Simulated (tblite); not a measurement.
## Molecular dynamics of C₇H₉N

C₇H₉N (4-ethylpyridine), computed with GFN2-xTB Langevin dynamics, gas phase (tblite 0.8.0).

It belongs to a series of runs on one base structure; here: H on C replaced by 4-pyridyl.

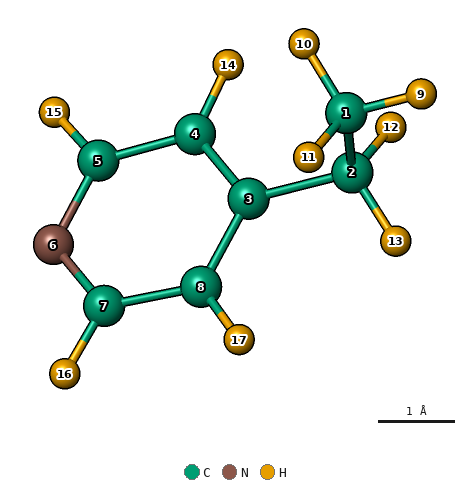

Figure 1. The starting structure (ball-and-stick view, seen at a tilt; atoms are numbered from 1 in the order of the input). Bond lengths as drawn: C–C 1.39 to 1.53 Å, C–H 1.08 to 1.09 Å and C–N 1.32 Å.

### Input
```
{"job": {"kind": "md", "xc": "GFN2-xTB", "basis": "xTB", "temperature": 200, "steps": 2000, "every": 50}, "charge": 0, "multiplicity": 1}
C      2.245920    -0.089454     0.575767
C      1.390726    -0.291302    -0.677037
C     -0.057769    -0.075398    -0.353827
C     -0.635578     1.186170    -0.441416
C     -1.968102     1.339588    -0.096159
N     -2.732793     0.344853     0.320428
C     -2.185062    -0.854994     0.410621
C     -0.863426    -1.118095     0.090026
H      3.297133    -0.246583     0.346190
H      2.120842     0.920283     0.961085
H      1.951312    -0.791929     1.352515
H      1.706680     0.414591    -1.447857
H      1.538956    -1.304442    -1.055994
H     -0.055065     2.032820    -0.776646
H     -2.451701     2.306426    -0.155481
H     -2.842558    -1.642186     0.757372
H     -0.466513    -2.118318     0.180503
```

The first line tells a small driver script what to run in tblite; the rest is the geometry in Å.

Launched with:
```bash
OMP_NUM_THREADS=1 python <driver script> task.json out
```

### Output
```
t/fs     T/K      E/eV
    0.0   172.7   -611.89619
   25.0   127.3   -611.60551
   50.0   149.0   -611.53206
   75.0   180.8   -611.58834
  100.0   119.6   -611.52364
  125.0   176.8   -611.53847
  150.0   183.5   -611.62939
  175.0   178.5   -611.58642
  200.0   187.6   -611.49937
  225.0   191.6   -611.48719
  250.0   209.9   -611.37020
  275.0   258.6   -611.44517
  300.0   321.5   -611.41429
  325.0   287.3   -611.46832
  350.0   197.2   -611.45339
  375.0   188.7   -611.44359
  400.0   198.1   -611.60197
  425.0   189.5   -611.52539
  450.0   200.8   -611.52364
  475.0   172.6   -611.60304
  500.0   188.6   -611.37527
  525.0   207.1   -611.33798
  550.0   194.6   -611.38490
  575.0   221.0   -611.39293
  600.0   173.3   -611.37756
  625.0   255.8   -611.52342
  650.0   192.4   -611.37056
  675.0   199.8   -611.42690
  700.0   178.4   -611.40084
  725.0   264.5   -611.56248
  750.0   203.4   -611.33216
  775.0   251.3   -611.54849
  800.0   217.7   -611.36898
  825.0   228.2   -611.44421
  850.0   287.1   -611.39779
  875.0   276.6   -611.42329
  900.0   241.5   -611.37765
  925.0   212.5   -611.41029
  950.0   287.7   -611.52879
  975.0   275.2   -611.43480
 1000.0   245.7   -611.31895
```

### Trajectory as extended XYZ (Å, eV, eV/Å), 13 of the 41 frames kept, from step=0 to step=40
```
17
Properties=species:S:1:pos:R:3:forces:R:3 step=0 time_fs=0.0 energy=-611.89619 temperature=172.7
C     2.2459   -0.0895    0.5758    0.0033  -0.0019  -0.0003
C     1.3907   -0.2913   -0.6770    0.0009  -0.0008   0.0032
C    -0.0578   -0.0754   -0.3538   -0.0033   0.0004   0.0002
C    -0.6356    1.1862   -0.4414   -0.0022   0.0045  -0.0024
C    -1.9681    1.3396   -0.0962   -0.0002  -0.0001   0.0013
N    -2.7328    0.3449    0.3204   -0.0026   0.0027   0.0054
C    -2.1851   -0.8550    0.4106    0.0004   0.0025   0.0016
C    -0.8634   -1.1181    0.0900   -0.0030  -0.0022  -0.0008
H     3.2971   -0.2466    0.3462    0.0009   0.0029   0.0006
H     2.1208    0.9203    0.9611    0.0017  -0.0073   0.0022
H     1.9513   -0.7919    1.3525    0.0004   0.0065   0.0007
H     1.7067    0.4146   -1.4479    0.0000   0.0008   0.0020
H     1.5390   -1.3044   -1.0560   -0.0032  -0.0042   0.0016
H    -0.0551    2.0328   -0.7766   -0.0012   0.0032  -0.0062
H    -2.4517    2.3064   -0.1555    0.0012  -0.0040  -0.0002
H    -2.8426   -1.6422    0.7574    0.0051   0.0006  -0.0041
H    -0.4665   -2.1183    0.1805    0.0019  -0.0038  -0.0047
17
Properties=species:S:1:pos:R:3:forces:R:3 step=3 time_fs=75.0 energy=-611.58834 temperature=180.8
C     2.3208   -0.0057    0.6081   -0.9439   0.9228  -0.9998
C     1.4268   -0.1491   -0.6328   -0.8560  -0.1812  -0.1782
C    -0.0821   -0.0090   -0.3335    1.6968  -0.7974  -0.3760
C    -0.7393    1.1811   -0.5218   -0.2874   0.0632  -0.3958
C    -2.0795    1.2406   -0.1737    0.1985   0.3637  -0.2310
N    -2.7357    0.2304    0.3554   -0.7957   0.3891   0.0393
C    -2.1216   -0.9195    0.4757    0.3877  -0.7401  -0.2737
C    -0.8141   -1.1144    0.0957    1.2166  -0.0210   0.3097
H     3.2871   -0.2253    0.2124    0.8468  -0.1653   0.4597
H     2.2813    1.0265    0.9669    0.0578  -0.3417   0.2361
H     1.9611   -0.7169    1.3228    0.2349  -0.1238   0.5901
H     1.7550    0.5174   -1.4388   -0.2613   0.2322   0.2955
H     1.6546   -1.1502   -0.9903   -0.4159  -0.3239  -0.2192
H    -0.2469    1.9671   -1.0636    0.0483   0.3995   0.2445
H    -2.6281    2.1536   -0.3777   -0.1600  -0.1058   0.2375
H    -2.6635   -1.7921    0.7969   -0.4855   0.1015   0.2755
H    -0.2852   -2.0701    0.1929   -0.4818   0.3282  -0.0143
17
Properties=species:S:1:pos:R:3:forces:R:3 step=7 time_fs=175.0 energy=-611.58642 temperature=178.5
C     2.3665   -0.0092    0.4907   -0.9074   0.4095   1.0135
C     1.4006   -0.1678   -0.6667   -0.5796   0.5934  -0.2150
C    -0.0635   -0.0166   -0.3223    0.3498  -0.4570   0.0174
C    -0.7371    1.1726   -0.5302    0.2558   0.7123   0.6983
C    -2.0579    1.2517   -0.1397   -0.5317  -0.0245   0.2058
N    -2.7636    0.2245    0.3329   -0.1773   0.0801   0.0100
C    -2.1724   -0.9474    0.4919    2.0932   1.6431  -0.9826
C    -0.7929   -1.0777    0.1628   -1.8520  -0.0363   0.6244
H     3.3754    0.0108    0.1928    1.1383   0.3394  -0.7824
H     2.1423    0.9038    1.0643    0.0969  -0.2489  -0.2434
H     2.3376   -0.8356    1.1788   -0.5013  -0.4305   0.3572
H     1.5898    0.6432   -1.3878    0.2860  -0.5214  -0.0813
H     1.5040   -1.1582   -1.0893    0.3233  -0.0856  -0.4084
H    -0.1526    2.0626   -0.7559   -0.3607  -0.1354  -0.3251
H    -2.6028    2.1989   -0.1513    0.1466  -0.2855  -0.1665
H    -2.7242   -1.7390    0.9143   -0.5122  -0.6186   0.2506
H    -0.3668   -2.0099    0.3938    0.7324  -0.9340   0.0275
17
Properties=species:S:1:pos:R:3:forces:R:3 step=10 time_fs=250.0 energy=-611.37020 temperature=209.9
C     2.1644   -0.1816    0.5090    0.6491   1.6303  -0.2666
C     1.3486   -0.2733   -0.8032    1.9923   1.1639  -0.3495
C    -0.0476   -0.0258   -0.4486   -1.8037   0.6752   0.4123
C    -0.6585    1.2613   -0.3028    2.5790  -0.6453  -0.8328
C    -1.9259    1.3686    0.1332   -1.5170   0.0772   0.3108
N    -2.6555    0.3201    0.5109    0.0375  -0.2737  -0.2186
C    -2.1573   -0.9125    0.3701    1.6235   3.0604  -0.6849
C    -0.8466   -1.1147   -0.1409   -2.0418   0.5906   0.7435
H     3.2509   -0.2847    0.4862   -0.1105  -0.6140  -0.7793
H     2.1066    0.8406    0.9413   -0.6145  -0.4393  -0.2488
H     1.7734   -0.8631    1.2014   -0.4674  -0.9164   1.0234
H     1.7769    0.4987   -1.4915   -0.5049  -0.4098   0.3214
H     1.4599   -1.2329   -1.2954    0.0954  -0.2467   0.1319
H    -0.0869    2.1645   -0.5495   -0.1447  -0.4749   0.0393
H    -2.4252    2.3469    0.1437    0.1338  -0.4643   0.2521
H    -2.8678   -1.5809    0.7045   -0.6998  -1.8580   0.3630
H    -0.5920   -2.1286   -0.2534    0.7937  -0.8551  -0.2172
17
Properties=species:S:1:pos:R:3:forces:R:3 step=13 time_fs=325.0 energy=-611.46832 temperature=287.3
C     2.3145   -0.2018    0.3371    1.1689   0.5194  -1.1723
C     1.3351   -0.1052   -0.8378    0.7131  -1.0851  -0.0375
C    -0.0763   -0.0048   -0.3882   -1.0361  -1.1046  -0.4670
C    -0.6766    1.2486   -0.3058   -0.3530   0.5483   1.2870
C    -1.9219    1.3196    0.3464   -0.2482   0.5223  -0.8234
N    -2.6844    0.2544    0.5723   -0.2125   1.7375   0.3486
C    -2.2159   -0.9138    0.2763    1.2032  -1.2617   0.1355
C    -0.8903   -1.1427   -0.1214   -0.3048   1.3372  -0.2786
H     3.3579    0.0222   -0.0783   -1.3472  -0.1229   0.9127
H     2.0165    0.4428    1.1359    0.1814   0.7385   0.2693
H     2.3254   -1.1740    0.7436    0.0660  -1.2283   0.3498
H     1.6067    0.7658   -1.3766    0.0380   1.0444  -0.6228
H     1.5743   -0.9578   -1.5070   -0.5901   0.1931   0.3127
H    -0.1378    2.1849   -0.5560   -0.3538  -0.8436   0.1725
H    -2.4138    2.2894    0.5824    0.5340  -0.7194  -0.1987
H    -2.8894   -1.7294    0.5103    0.0636  -0.1635  -0.2541
H    -0.5981   -2.1554   -0.3074    0.4774  -0.1117   0.0665
17
Properties=species:S:1:pos:R:3:forces:R:3 step=17 time_fs=425.0 energy=-611.52539 temperature=189.5
C     2.3089   -0.1223    0.2854    0.7454   0.3425   0.0031
C     1.3676   -0.0904   -0.9040   -0.6580  -0.8898   0.3643
C    -0.0759    0.0499   -0.3985    0.3617   1.2554  -0.3309
C    -0.7107    1.2905   -0.1814   -0.0812  -0.6464   0.1629
C    -2.0350    1.2359    0.2626    0.6719   1.3638   0.0914
N    -2.7237    0.1740    0.5187   -0.7856  -1.3955   0.5431
C    -2.1208   -1.0027    0.3976    0.7444   1.3358  -0.9621
C    -0.8321   -1.0706   -0.0815    1.0017  -1.1148  -0.5851
H     3.2894   -0.5146   -0.0055   -0.1893  -0.0828  -0.0106
H     2.5135    0.9063    0.6343   -0.4455  -0.6188   0.2775
H     1.8777   -0.7791    1.0224    0.1454   0.1301   0.5900
H     1.7300    0.6924   -1.5231   -0.3459   0.8913  -0.7514
H     1.5036   -1.0321   -1.4685   -0.4056   0.2592   0.2311
H    -0.2820    2.2812   -0.3013    0.2403  -0.4619  -0.2127
H    -2.5851    2.1423    0.4867    0.1172   0.2503  -0.2327
H    -2.6789   -1.8784    0.4961   -0.8522  -1.0149   0.5006
H    -0.3783   -2.0497   -0.3050   -0.2647   0.3964   0.3214
17
Properties=species:S:1:pos:R:3:forces:R:3 step=20 time_fs=500.0 energy=-611.37527 temperature=188.6
C     2.2961   -0.1125    0.4041   -0.9410   0.8837   0.2547
C     1.3709    0.0887   -0.8282    0.8593   1.9483   0.5295
C    -0.0534    0.0298   -0.3997   -1.2055  -0.0710   0.7112
C    -0.7970    1.2063   -0.2927    0.9140   1.5406  -0.2860
C    -2.0806    1.2490    0.2000   -0.0902  -1.5031  -0.0271
N    -2.7279    0.1214    0.4607   -0.1653  -0.1581   0.3020
C    -2.0643   -1.0046    0.3484    0.5957  -0.7012  -0.6463
C    -0.7409   -1.1550   -0.0114    1.7304   1.7783  -1.1111
H     3.3658    0.0941    0.2524   -0.6719   0.1225  -0.1282
H     1.8447    0.5304    1.1981    0.8309  -0.1987  -0.4357
H     2.1843   -1.1063    0.7683    0.0772  -0.8820   0.1749
H     1.6026    1.1444   -1.2313   -0.4003  -1.5101   0.3005
H     1.5568   -0.6405   -1.5725    0.3500  -0.6532  -0.7938
H    -0.3548    2.1793   -0.6022   -0.1198  -0.7942   0.2285
H    -2.6931    2.0951    0.3701   -0.0373   0.9258  -0.0993
H    -2.5658   -1.9343    0.3766   -1.0988  -0.6060   0.6253
H    -0.1698   -2.0651   -0.1724   -0.6274  -0.1215   0.4009
17
Properties=species:S:1:pos:R:3:forces:R:3 step=23 time_fs=575.0 energy=-611.39293 temperature=221.0
C     2.3157   -0.2024    0.6206   -1.5342  -0.4485  -0.5974
C     1.4613    0.2090   -0.6157   -0.6324  -1.4426   1.1819
C    -0.0302    0.1065   -0.2792    1.8025   0.9534  -0.6004
C    -0.7409    1.2578   -0.2110   -2.9610   0.5616   0.3668
C    -2.1415    1.1631   -0.0249   -0.2185   1.3159   0.6727
N    -2.7957    0.0491    0.2296   -0.4155  -0.5175  -0.2528
C    -2.1141   -1.0973    0.2032    0.9274   0.9195  -0.4714
C    -0.7448   -1.0252   -0.0917   -0.5763  -3.2736   0.5745
H     3.3487   -0.1254    0.3874    0.7387   0.0399   0.0045
H     2.0481    0.3640    1.5025    0.1125   0.4163  -0.0414
H     2.0347   -1.2298    0.8525    0.3619  -0.1131  -0.0012
H     1.6912    1.2017   -0.9067    0.1671   0.9131  -0.2705
H     1.6614   -0.4710   -1.4472    0.1449   0.0095   0.0739
H    -0.3485    2.2248   -0.2393    0.7423   1.1086  -0.3199
H    -2.7945    2.1140    0.0357    1.1070  -1.4929  -0.1805
H    -2.6033   -2.0783    0.3391    0.1481   0.9682   0.0625
H    -0.2285   -1.9854   -0.0841    0.0856   0.0821  -0.2014
17
Properties=species:S:1:pos:R:3:forces:R:3 step=27 time_fs=675.0 energy=-611.42690 temperature=199.8
C     2.0825   -0.2718    0.7928   -0.8461   0.1366   0.1901
C     1.4262    0.0883   -0.5229    1.3895   0.1826  -1.1019
C    -0.0107    0.0874   -0.4045   -2.4742   0.9523   0.6282
C    -0.7564    1.3128   -0.3785    0.9844  -1.0612  -0.8787
C    -2.0948    1.2385   -0.0670   -0.6537   0.8910   0.1834
N    -2.7143    0.1096    0.2718    0.0141   0.1022  -0.1195
C    -2.0365   -1.0191    0.2394    0.7725   0.0927  -0.8624
C    -0.6820   -1.0879   -0.1299   -1.0849   1.1329   0.5986
H     3.0897   -0.5117    0.6551    1.6444  -0.2309  -0.2829
H     2.0336    0.5972    1.4501   -0.2584  -0.4318   0.2781
H     1.6088   -1.1693    1.1785   -0.1292   0.2228   0.4944
H     1.6660    1.1053   -0.7660    0.7692   0.5997  -0.3819
H     1.7947   -0.5607   -1.3434   -0.2471   0.1212   0.3874
H    -0.2361    2.2052   -0.7638   -0.5583  -0.3255   0.5764
H    -2.7442    2.1623   -0.0542    0.7381  -1.0551   0.0216
H    -2.5833   -1.9334    0.3705   -0.2618  -0.1273   0.3715
H    -0.0972   -1.9572   -0.0777    0.2017  -1.2022  -0.1024
17
Properties=species:S:1:pos:R:3:forces:R:3 step=30 time_fs=750.0 energy=-611.33216 temperature=203.4
C     2.1489   -0.0898    0.5813    0.6100  -0.7545   0.7156
C     1.3997    0.0264   -0.7311    0.8631  -0.6957  -0.5485
C    -0.0251    0.0008   -0.3906   -1.1019  -0.5246   0.5311
C    -0.6525    1.2294   -0.2614   -2.0421   0.1042  -0.6383
C    -2.0424    1.2325    0.0582    0.5796   2.4408   0.9429
N    -2.7661    0.1689    0.3351    0.9510   0.1841  -0.5141
C    -2.1200   -0.9765    0.2573    1.0996  -1.3302  -0.2955
C    -0.7265   -1.1794   -0.0246   -2.1721   2.9357  -0.0014
H     3.2113   -0.0728    0.3807    0.3503  -0.1783   0.0653
H     1.9375    0.7824    1.1825   -0.1793   0.1833   0.2276
H     1.9208   -0.9929    1.2122    0.0550   0.7569  -0.8820
H     1.7194    0.9642   -1.1949   -0.2980   0.0508   0.0133
H     1.6488   -0.7602   -1.4673    0.0360  -0.0144   0.5230
H    -0.1427    2.1372   -0.6239   -0.4212  -0.5047   0.5480
H    -2.5660    2.2453    0.2899    0.8279  -1.6423  -0.6962
H    -2.7840   -1.8327    0.3818    0.3572  -0.0531   0.2018
H    -0.2934   -2.1254    0.0704    0.4848  -0.9578  -0.1927
17
Properties=species:S:1:pos:R:3:forces:R:3 step=33 time_fs=825.0 energy=-611.44421 temperature=228.2
C     2.5018    0.0846    0.3998   -0.9039  -0.0381  -0.0233
C     1.4070   -0.1142   -0.6882    0.0890   0.3434  -0.4704
C    -0.0301   -0.0554   -0.2294   -0.6650   1.4578  -0.1162
C    -0.7179    1.1875   -0.1243    2.3341  -0.4160  -0.6909
C    -2.0552    1.2196    0.0721   -0.6228   1.5921   0.7887
N    -2.8381    0.1838    0.2438   -0.5757  -0.2464   0.2251
C    -2.2215   -0.9689    0.2200   -0.2990  -0.6451   0.2109
C    -0.8775   -1.1211   -0.0336    1.0688  -1.7031   0.4317
H     3.5164   -0.2124    0.1304   -0.3389   0.2554  -0.4600
H     2.4779    1.0972    0.7789    0.2010   0.3256  -0.2211
H     2.2415   -0.5221    1.2549   -0.1800  -0.4033   0.2161
H     1.4453    0.6220   -1.5328    0.4578  -0.1910   0.8272
H     1.5493   -1.0697   -1.1731    0.1568  -0.5160   0.0542
H    -0.1692    2.1237   -0.2711   -0.1566  -0.3886   0.1508
H    -2.4725    2.2073    0.2761   -0.4077  -0.2186  -0.3953
H    -2.7866   -1.8623    0.4699   -0.2262   0.1910  -0.2151
H    -0.5059   -2.1580    0.0411    0.0684   0.6009  -0.3124
17
Properties=species:S:1:pos:R:3:forces:R:3 step=37 time_fs=925.0 energy=-611.41029 temperature=212.5
C     2.1195    0.3420    0.6338    0.0313   0.6122   0.6509
C     1.4160   -0.1063   -0.6233   -0.1504   0.2419   0.1646
C    -0.0345   -0.0654   -0.3511   -0.5299  -0.3353   0.1659
C    -0.6879    1.1421   -0.3599   -0.0626   0.7129  -0.2040
C    -2.0100    1.2084    0.0287   -0.3187  -0.3222  -0.4710
N    -2.6864    0.1265    0.3462   -0.2475  -0.9822   0.2566
C    -2.0939   -1.0885    0.2701   -1.6593   0.9125  -0.1300
C    -0.7856   -1.2035   -0.0868    1.1349  -1.2630  -0.5385
H     3.2043    0.4614    0.5416   -0.2969  -0.2816  -0.0927
H     1.6846    1.3302    0.7668    0.3137   0.1995   0.7984
H     1.8733   -0.2971    1.4924    0.1918   0.2278  -0.2743
H     1.5616    0.6911   -1.3359    0.6593  -0.3484  -0.8346
H     1.7145   -1.0977   -0.8695    0.4046  -0.5562  -0.7850
H    -0.2055    2.0115   -0.7742    0.1760   0.2556   0.2349
H    -2.5811    2.1305   -0.0761    0.1133  -0.2084   0.3427
H    -2.8072   -1.9336    0.3804    0.7807   0.6128   0.1207
H    -0.2899   -2.1695   -0.3227   -0.5401   0.5221   0.5954
17
Properties=species:S:1:pos:R:3:forces:R:3 step=40 time_fs=1000.0 energy=-611.31895 temperature=245.7
C     2.1517    0.6571    0.5043   -0.7088  -0.0783   0.8664
C     1.3662    0.0231   -0.6559    0.8997  -0.0613  -0.0312
C    -0.0774   -0.0601   -0.3258    0.2798   0.8946  -1.0909
C    -0.8327    1.0895   -0.5814   -1.4064  -1.0831   1.0400
C    -2.1635    1.0426   -0.1308    1.1816   1.0804  -0.4265
N    -2.5976   -0.0190    0.4580   -2.5935  -0.7335   0.4808
C    -1.9721   -1.1810    0.4972   -0.3278   0.6229  -0.2254
C    -0.6627   -1.2427    0.1040    0.2514  -0.2855   0.1102
H     3.1439    0.9037    0.1522    0.2165  -0.0262   0.1908
H     1.6248    1.6335    0.7829    0.7334  -1.4453  -0.0692
H     2.2112   -0.0596    1.3625   -0.0598   0.9372  -0.5200
H     1.5961    0.7411   -1.4258   -0.5481   0.1031  -0.8815
H     1.7372   -0.9549   -1.0046    0.1476   0.2598   0.5048
H    -0.5061    1.9761   -1.0435    0.7698   0.5584  -0.4082
H    -2.8514    1.9131   -0.2307    0.5350  -0.7806   0.1970
H    -2.6225   -2.0039    0.7719    0.4188  -0.0616   0.2484
H    -0.1202   -2.1752    0.1397    0.2107   0.0989   0.0145
```

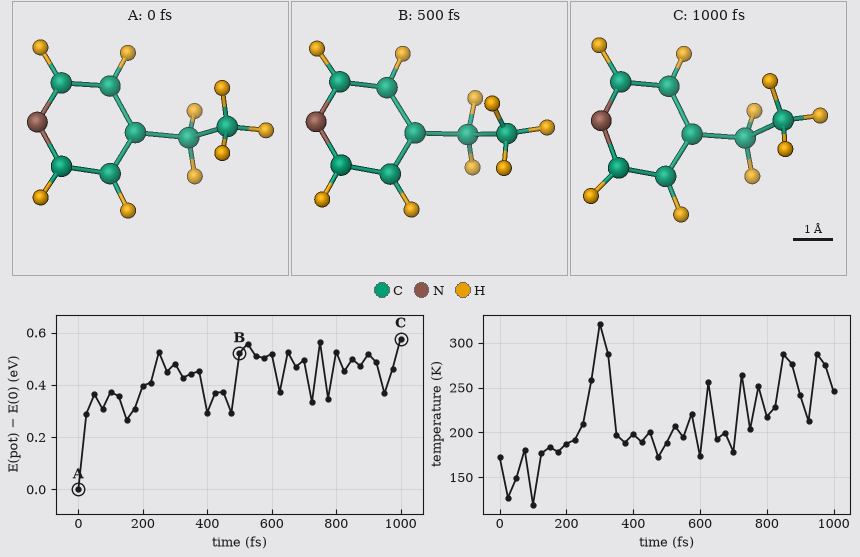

Figure 2. Frames of the molecular dynamics (ball-and-stick, seen at a tilt) above the curves, on which the letters mark them. The trajectory kept here has 41 frames over 1000 fs. The temperature starts at 173 K, ranges from 120 to 322 K and averages 229 K over the second half. The potential energy ends 0.577 eV above its first value. After an unweighted best fit of the last frame on the first, the root-mean-square displacement is 0.17 Å, and H9 has moved furthest (0.30 Å).

### Summary

```csv
quantity,value
outcome,finished
mean temperature over the second half,229 K
trajectory,"41 frames kept, 1000 fs"
hardware,"1 CPU thread, shared host"
wall time,9.2 s
peak memory,0.19 GiB
```
